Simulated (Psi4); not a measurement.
**GaH2F (SMILES [H][Ga]([H])[F]): CAM-B3LYP/cc-pVTZ**

Aim: the energy change on altering one bond length of GaH2F at CAM-B3LYP/cc-pVTZ, from 2 runs. 

The results are computed with Psi4 1.11.

1 further run of the same task is left out (set aside as unsound or not needed).

## Step 1: The structure to begin with

GaH2F has 4 atoms, charge 0, and is taken as a singlet. As SMILES, `[H][Ga]([H])[F]`. The shape comes from GFN2-xTB, which is rough for such elements, and wasn't checked as a minimum.

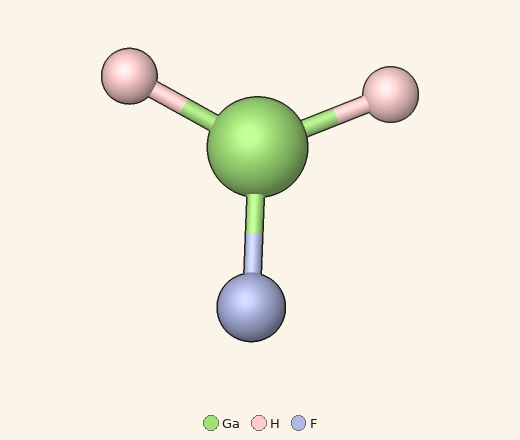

The structure, seen from a chosen angle (gallium green, hydrogen pink, fluorine light blue).

## Step 2: Energy and forces at CAM-B3LYP/cc-pVTZ

Contents of job.dat:

```
memory 1600 MB

molecule molecule1 {
  0 1
  Ga     0.051230     0.085260     0.000790
  H      1.586900    -0.059960     0.013870
  H     -0.797470     1.373580    -0.018980
  F     -0.840670    -1.398880     0.004310
  symmetry c1
  no_reorient
  no_com
}

set globals {
  basis cc-pVTZ
  reference rks
  puream true
  e_convergence 1e-09
  d_convergence 1e-08
  scf_type pk
  dft_radial_points 99
  dft_spherical_points 590
}

E, wfn = gradient('cam-b3lyp', return_wfn=True)
oeprop(wfn, 'WIBERG_LOWDIN_INDICES', 'DIPOLE', 'QUADRUPOLE')
print_variables()
```

Command:

```console
psi4 -n 1 job.dat job.out
```

job.out:

```text
Psi4 1.11 release

gradient() will perform analytic gradient computation.

   => Loading Basis Set <=

    Name: CC-PVTZ
    Role: ORBITAL
    Keyword: BASIS

         ---------------------------------------------------------
                                   SCF
                              RKS Reference
                        1 Threads,   1525 MiB Core
         ---------------------------------------------------------

  ==> Geometry <==

    Molecular point group: c1
    Full point group: C1

    Geometry (in Angstrom), charge = 0, multiplicity = 1:

       Center              X                  Y                   Z               Mass
    ------------   -----------------  -----------------  -----------------  -----------------
         GA           0.051230000000     0.085260000000     0.000790000000    68.925573500000
         H            1.586900000000    -0.059960000000     0.013870000000     1.007825032230
         H           -0.797470000000     1.373580000000    -0.018980000000     1.007825032230
         F           -0.840670000000    -1.398880000000     0.004310000000    18.998403162730

  Running in c1 symmetry.

  Rotational constants: A =      4.32133  B =      0.32128  C =      0.29905 [cm^-1]
  Rotational constants: A = 129550.07246  B =   9631.78657  C =   8965.26335 [MHz]
  Nuclear repulsion =  110.158828852668748

  Charge       = 0
  Multiplicity = 1
  Electrons    = 42
  Nalpha       = 21
  Nbeta        = 21

  ==> Algorithm <==

  SCF Algorithm Type is PK.
  DIIS enabled.
  MOM disabled.
  Fractional occupation disabled.
  Guess Type is SAD.
  Energy threshold   = 1.00e-09
  Density threshold  = 1.00e-08
  Integral threshold = 1.00e-12

  ==> Primary Basis <==

  Basis Set: CC-PVTZ
    Blend: CC-PVTZ
    Number of shells: 37
    Number of basis functions: 101
    Number of Cartesian functions: 114
    Spherical Harmonics?: true
    Max angular momentum: 3

  ==> DFT Potential <==

   => LibXC <=

    Version 7.1.2

   => Composite Functional: CAM-B3LYP <=

    CAM-B3LYP Hyb-GGA Exchange-Correlation Functional

    Deriv               =              1
    GGA                 =           TRUE
    Meta                =          FALSE

    Exchange Hybrid     =           TRUE
    MP2 Hybrid          =          FALSE

   => Exchange Functionals <=

    0.3500         Becke 88 [omega = 0.3300]
    0.4600   Short-range recipe for B88 functional - erf [omega = 0.3300]

   => Exact (HF) Exchange <=

    0.4600            HF,LR [omega = 0.3300]
    0.1900               HF

   => Correlation Functionals <=

    0.1900   Vosko, Wilk & Nusair (VWN5)
    0.8100   Lee, Yang & Parr

   => LibXC Density Thresholds  <==

    XC_HYB_GGA_XC_CAM_B3LYP:  1.00E-14

   => Molecular Quadrature <=

    Radial Scheme          =       TREUTLER
    Pruning Scheme         =           NONE
    Nuclear Scheme         =       TREUTLER

    Blocking Scheme        =         OCTREE
    BS radius alpha        =              1
    Pruning alpha          =              1
    Radial Points          =             99
    Spherical Points       =            590
    Total Points           =         224490
    Total Blocks           =           1677
    Max Points             =            256
    Max Functions          =            101
    Weights Tolerance      =       1.00E-15

  ==> Integral Setup <==

  Using in-core PK algorithm.
   Calculation information:
      Number of atoms:                   4
      Number of AO shells:              37
      Number of primitives:            161
      Number of atomic orbitals:       114
      Number of basis functions:       101

      Integral cutoff                 1.00e-12
      Number of threads:                 1

  Performing in-core PK
  Using 39806928 doubles for integral storage.
  We computed 244007 shell quartets total.
  Whereas there are 247456 unique shell quartets.

  Computing range-separated integrals for PK
  We computed 244007 wK shell quartets total.
  Whereas there are 247456 wK unique shell quartets.

  ==> DiskJK: Disk-Based J/K Matrices <==

    J tasked:                  Yes
    K tasked:                  Yes
    wK tasked:                 Yes
    Omega:               3.300E-01
    Memory [MiB]:              793
    Schwarz Cutoff:          1E-12

  Cached 50.0% of DFT collocation blocks in 0.274 [GiB].

  Minimum eigenvalue in the overlap matrix is 3.2486301202E-03.
  Reciprocal condition number of the overlap matrix is 7.6018554052E-04.
    Using symmetric orthogonalization.

  ==> Pre-Iterations <==

  SCF Guess: Superposition of Atomic Densities via on-the-fly atomic UHF (no occupation information).

   -------------------------
    Irrep   Nso     Nmo
   -------------------------
     A        101     101
   -------------------------
    Total     101     101
   -------------------------

  ==> Iterations <==

                        Total Energy        Delta E     RMS |[F,P]|

   @RKS iter SAD: -2022.36281279220475   -2.02236e+03   0.00000e+00
   @RKS iter   1: -2024.83420305791060   -2.47139e+00   2.02526e-02 DIIS/ADIIS
   @RKS iter   2: -2019.50257126950805    5.33163e+00   6.05901e-02 DIIS/ADIIS
   @RKS iter   3: -2026.01383904990234   -6.51127e+00   6.13846e-03 DIIS/ADIIS
   @RKS iter   4: -2026.09495189144059   -8.11128e-02   2.56294e-04 DIIS/ADIIS
   @RKS iter   5: -2026.09525225257084   -3.00361e-04   1.62347e-04 DIIS/ADIIS
   @RKS iter   6: -2026.09530825541310   -5.60028e-05   7.84973e-05 DIIS
   @RKS iter   7: -2026.09532647504898   -1.82196e-05   8.27017e-06 DIIS
   @RKS iter   8: -2026.09532677439870   -2.99350e-07   1.18610e-06 DIIS
   @RKS iter   9: -2026.09532679129984   -1.69011e-08   2.12501e-07 DIIS
   @RKS iter  10: -2026.09532679150698   -2.07137e-10   1.98067e-08 DIIS
   @RKS iter  11: -2026.09532679151084   -3.86535e-12   3.25354e-09 DIIS
  Energy and wave function converged.

  ==> Post-Iterations <==

   Electrons on quadrature grid:
      Ntotal   =   41.9999997871 ; deviation = -2.129e-07

    Orbital Energies [Eh]
    ---------------------

    Doubly Occupied:

       1A   -372.656840     2A    -46.015138     3A    -40.771626
       4A    -40.766580     5A    -40.766480     6A    -24.705061
       7A     -5.598523     8A     -3.890097     9A     -3.878546
      10A     -3.876679    11A     -1.212138    12A     -0.941379
      13A     -0.938896    14A     -0.935985    15A     -0.932280
      16A     -0.926883    17A     -0.556836    18A     -0.467079
      19A     -0.459584    20A     -0.450951    21A     -0.379077

    Virtual:

      22A     -0.026360    23A      0.039977    24A      0.073230
      25A      0.100877    26A      0.124118    27A      0.213253
      28A      0.217191    29A      0.221126    30A      0.260147
      31A      0.272136    32A      0.315595    33A      0.364477
      34A      0.365449    35A      0.471672    36A      0.513619
      37A      0.745433    38A      0.771258    39A      0.784286
      40A      0.785997    41A      0.923354    42A      0.939196
      43A      0.945035    44A      0.956352    45A      0.973851
      46A      1.013862    47A      1.020724    48A      1.036328
      49A      1.057559    50A      1.064426    51A      1.089802
      52A      1.207032    53A      1.224116    54A      1.226506
      55A      1.428295    56A      1.503706    57A      1.651552
      58A      1.667010    59A      1.868377    60A      1.941400
      61A      1.960707    62A      2.125939    63A      2.177806
      64A      2.286287    65A      2.460820    66A      2.532700
      67A      2.698510    68A      2.822541    69A      2.861218
      70A      3.299722    71A      3.346727    72A      3.377416
      73A      3.384241    74A      3.529798    75A      3.537483
      76A      3.586030    77A      3.765835    78A      3.846035
      79A      3.924184    80A      3.969763    81A      3.988544
      82A      4.000236    83A      4.212243    84A      4.444209
      85A      4.681986    86A      4.728161    87A      4.848161
      88A      5.016241    89A      6.983028    90A      6.983466
      91A      6.984317    92A      6.989403    93A      6.991883
      94A      7.010388    95A      7.035486    96A      8.394625
      97A      8.412432    98A      8.601101    99A      8.686217
     100A      8.690399   101A     11.057162

    Final Occupation by Irrep:
              A
    DOCC [    21 ]
    NA   [    21 ]
    NB   [    21 ]

  @RKS Final Energy: -2026.09532679151084

   => Energetics <=

    Nuclear Repulsion Energy =            110.1588288526687478
    One-Electron Energy =               -3044.0694911143664285
    Two-Electron Energy =                 974.7572904260832729
    DFT Exchange-Correlation Energy =     -66.9419549558963780
    Empirical Dispersion Energy =           0.0000000000000000
    VV10 Nonlocal Energy =                  0.0000000000000000
    Total Energy =                      -2026.0953267915108427

Computation Completed

Properties will be evaluated at   0.000000,   0.000000,   0.000000 [a0]

Properties computed using the SCF density matrix

 Multipole Moments:

 ------------------------------------------------------------------------------------
     Multipole            Electronic (a.u.)      Nuclear  (a.u.)        Total (a.u.)
 ------------------------------------------------------------------------------------

 L = 1.  Multiply by 2.5417464519 to convert [e a0] to [Debye]
 Dipole X            :         10.2089358           -9.8047873            0.4041484
 Dipole Y            :         16.9870019          -16.3144592            0.6725427
 Dipole Z            :         -0.1097231            0.1099254            0.0002023
 Magnitude           :                                                    0.7846335

 ------------------------------------------------------------------------------------

	total time  =         28 seconds =       0.47 minutes

         ------------------------------------------------------------
                                   SCF GRAD
         ------------------------------------------------------------

  ==> Geometry <==

    Molecular point group: c1
    Full point group: C1

    Geometry (in Angstrom), charge = 0, multiplicity = 1:

       Center              X                  Y                   Z               Mass
    ------------   -----------------  -----------------  -----------------  -----------------
         GA           0.051230000000     0.085260000000     0.000790000000    68.925573500000
         H            1.586900000000    -0.059960000000     0.013870000000     1.007825032230
         H           -0.797470000000     1.373580000000    -0.018980000000     1.007825032230
         F           -0.840670000000    -1.398880000000     0.004310000000    18.998403162730

  Nuclear repulsion =  110.158828852668748

  ==> Basis Set <==

  Basis Set: CC-PVTZ
    Blend: CC-PVTZ
    Number of shells: 37
    Number of basis functions: 101
    Number of Cartesian functions: 114
    Spherical Harmonics?: true
    Max angular momentum: 3

  ==> DirectJKGrad: Integral-Direct SCF Gradients <==

    Gradient:                    1
    J tasked:                  Yes
    K tasked:                  Yes
    wK tasked:                 Yes
    Omega:               3.300E-01
    Integrals threads:           1
    Schwarz Cutoff:          1E-12

  ==> DFT Potential <==

   => LibXC <=

    Version 7.1.2

   => Composite Functional: CAM-B3LYP <=

    CAM-B3LYP Hyb-GGA Exchange-Correlation Functional

    Deriv               =              1
    GGA                 =           TRUE
    Meta                =          FALSE

    Exchange Hybrid     =           TRUE
    MP2 Hybrid          =          FALSE

   => Exchange Functionals <=

    0.3500         Becke 88 [omega = 0.3300]
    0.4600   Short-range recipe for B88 functional - erf [omega = 0.3300]

   => Exact (HF) Exchange <=

    0.4600            HF,LR [omega = 0.3300]
    0.1900               HF

   => Correlation Functionals <=

    0.1900   Vosko, Wilk & Nusair (VWN5)
    0.8100   Lee, Yang & Parr

   => LibXC Density Thresholds  <==

    XC_HYB_GGA_XC_CAM_B3LYP:  1.00E-14

   => Molecular Quadrature <=

    Radial Scheme          =       TREUTLER
    Pruning Scheme         =           NONE
    Nuclear Scheme         =       TREUTLER

    Blocking Scheme        =         OCTREE
    BS radius alpha        =              1
    Pruning alpha          =              1
    Radial Points          =             99
    Spherical Points       =            590
    Total Points           =         224490
    Total Blocks           =           1677
    Max Points             =            256
    Max Functions          =            101
    Weights Tolerance      =       1.00E-15

  -Total Gradient:
     Atom            X                  Y                   Z
    ------   -----------------  -----------------  -----------------
       1       -0.006712875575    -0.011299972481     0.000178903175
       2       -0.001615769093     0.001807365439    -0.000084012397
       3        0.002313425093    -0.000495827256    -0.000030453254
       4        0.006020186281     0.009996647195    -0.000064360093

	total time  =         69 seconds =       1.15 minutes

Properties will be evaluated at   0.000000,   0.000000,   0.000000 [a0]
OEProp: No title given, name of density matrix used for the following properties is 'SCF density'

 Multipole Moments:

 ------------------------------------------------------------------------------------
     Multipole            Electronic (a.u.)      Nuclear  (a.u.)        Total (a.u.)
 ------------------------------------------------------------------------------------

 L = 1.  Multiply by 2.5417464519 to convert [e a0] to [Debye]
 Dipole X            :         10.2089358           -9.8047873            0.4041484
 Dipole Y            :         16.9870019          -16.3144592            0.6725427
 Dipole Z            :         -0.1097231            0.1099254            0.0002023
 Magnitude           :                                                    0.7846335

 L = 2.  Multiply by 1.3450342976 to convert [e a0^2] to [Debye ang]
 Quadrupole XX       :        -52.6946804           34.2683107          -18.4263697
 Quadrupole XY       :        -35.0988986           34.0280791           -1.0708195
 Quadrupole XZ       :         -0.0470971            0.0206812           -0.0264159
 Quadrupole YY       :        -90.0132920           70.4480093          -19.5652827
 Quadrupole YZ       :          0.3162866           -0.2823881            0.0338985
 Quadrupole ZZ       :        -14.3896453            0.0026396          -14.3870058
 Traceless XX        :         -0.3288078           -0.6380091           -0.9668170
 Traceless YY        :        -37.6474194           35.5416894           -2.1057299
 Traceless ZZ        :         37.9762272          -34.9036803            3.0725469

 ------------------------------------------------------------------------------------

  Wiberg Bond Indices using Orthogonal Lowdin Orbitals:

  Irrep: 1 Size: 4 x 4

                 1                   2                   3                   4

    1     0.00000000000000     1.06525806519881     1.06511280328118     1.69542472326350
    2     1.06525806519881     0.00000000000000     0.03599840306315     0.02864574269942
    3     1.06511280328118     0.03599840306315     0.00000000000000     0.02863024172477
    4     1.69542472326350     0.02864574269942     0.02863024172477     0.00000000000000

  Atomic Valences:

 #  #
 Irrep: 1
      1:    3.825795591743493
      2:    1.129902210961383
      3:    1.129741448069109
      4:    1.752700707687696

  Variable Map:
  ----------------------------------------------------------------------------
  "CURRENT ENERGY"              =>   -2026.095326791511
  "CURRENT REFERENCE ENERGY"    =>   -2026.095326791511
  "DD SOLVATION ENERGY"         =>       0.000000000000
  "DFT FUNCTIONAL TOTAL ENERGY" =>   -2026.095326791511
  "DFT TOTAL ENERGY"            =>   -2026.095326791511
  "DFT VV10 ENERGY"             =>       0.000000000000
  "DFT XC ENERGY"               =>     -66.941954955896
  "GRID ELECTRONS ALPHA"        =>      20.999999893563
  "GRID ELECTRONS BETA"         =>      20.999999893563
  "GRID ELECTRONS TOTAL"        =>      41.999999787125
  "NUCLEAR REPULSION ENERGY"    =>     110.158828852669
  "ONE-ELECTRON ENERGY"         =>   -3044.069491114366
  "PCM POLARIZATION ENERGY"     =>       0.000000000000
  "PE ENERGY"                   =>       0.000000000000
  "SCF ITERATION ENERGY"        =>   -2026.095326791511
  "SCF ITERATIONS"              =>      11.000000000000
  "SCF TOTAL ENERGY"            =>   -2026.095326791511
  "TWO-ELECTRON ENERGY"         =>     974.757290426083
  "XC GRID RADIAL POINTS"       =>      99.000000000000
  "XC GRID SPHERICAL POINTS"    =>     590.000000000000
  "XC GRID TOTAL POINTS"        =>  224490.000000000000

  Array Variable Map:
  ----------------------------------------------------------------------------
  "CURRENT DIPOLE"              =>       0.404148446586 ... 0.000202286152 1 by 3
  "CURRENT GRADIENT"            =>      -0.006712875575 ... -0.000064360093 4 by 3
  "DFT TOTAL GRADIENT"          =>      -0.006712875575 ... -0.000064360093 4 by 3
  "DIPOLE"                      =>       0.404148446586 ... 0.000202286152 1 by 3
  "QUADRUPOLE"                  =>     -18.426369677204 ... -14.387005795516 1 by 6
  "SCF DIPOLE"                  =>       0.404148446586 ... 0.000202286152 1 by 3
  "SCF TOTAL ENERGIES"          =>   -2022.362812792205 ... -2026.095326791511 1 by 12
  "SCF TOTAL GRADIENT"          =>      -0.006712875575 ... -0.000064360093 4 by 3

    Psi4 run time: 0:01:36.64
```

Wall time 98 s (1 thread of Intel Xeon 6975P-C (Granite Rapids), shared host); peak memory 1.6 GiB.

[end of part 1 of 2]
